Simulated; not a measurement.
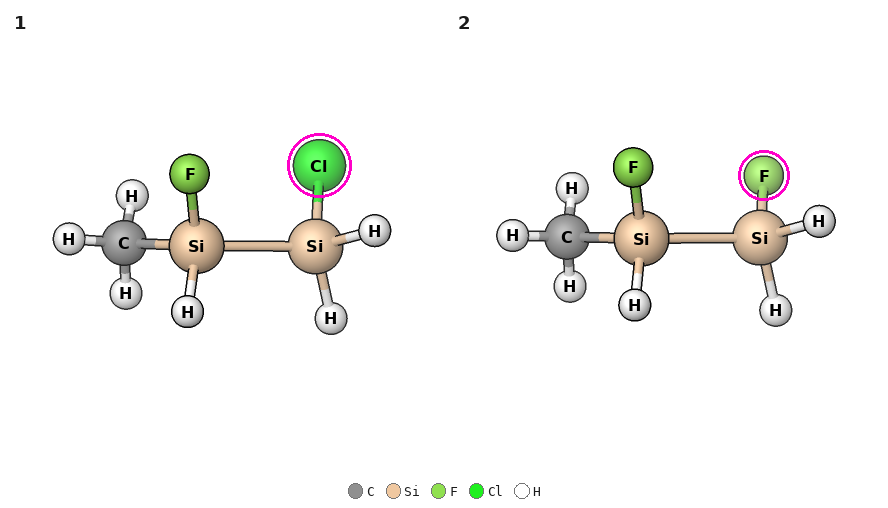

2 molecules with one skeleton, seen from the same side and at one scale; the atom that differs is circled. Charge 0, singlet. Computed geometries: PBE0-D4/def2-TZVP optimisations, one conformation each. Properties computed with an electronic-structure code.

One atom differs, called X below: Cl in panel 1, F in panel 2. Their formulas are CH6ClFSi2 (`C[Si@H](F)[SiH2]Cl`), CH6F2Si2 (`C[Si@H](F)[SiH2]F`).

> In which is the length of X–Si larger (PBE0-D4/def2-TZVP)?

In panel 1 (X = Cl).

> In which is the dipole moment larger (ωB97M-V/def2-TZVPP)?

In panel 1 (X = Cl).

Give the values. With PBE0-D4/def2-TZVP: length of X–Si (Å), angle Si–Si–X (°). With ωB97M-V/def2-TZVPP: dipole moment (D), HOMO energy (Kohn–Sham orbital) (eV), HOMO–LUMO gap (eV).

```csv
quantity,1 (Cl),2 (F),2 − 1
length of X–Si (Å),2.067,1.609,−0.458
angle Si–Si–X (°),108.4,109.7,+1.3
dipole moment (D),1.94,1.86,−0.08
HOMO energy (Kohn–Sham orbital) (eV),−10.05,−10.17,−0.12
HOMO–LUMO gap (eV),11.16,11.17,+0.01
```

Wall times with 11 atoms in the input: wB97M-V/def2-TZVPP single point (2 runs), 5.5 to 8.5 s each; PBE0-D4/def2-TZVP relaxation (2 runs), 21 s each. They ran on 4 threads of Intel Xeon 6975P-C or Intel Xeon Platinum 8488C. Each time covers all that its run computed. The hosts were shared with other jobs. The program was a development build.
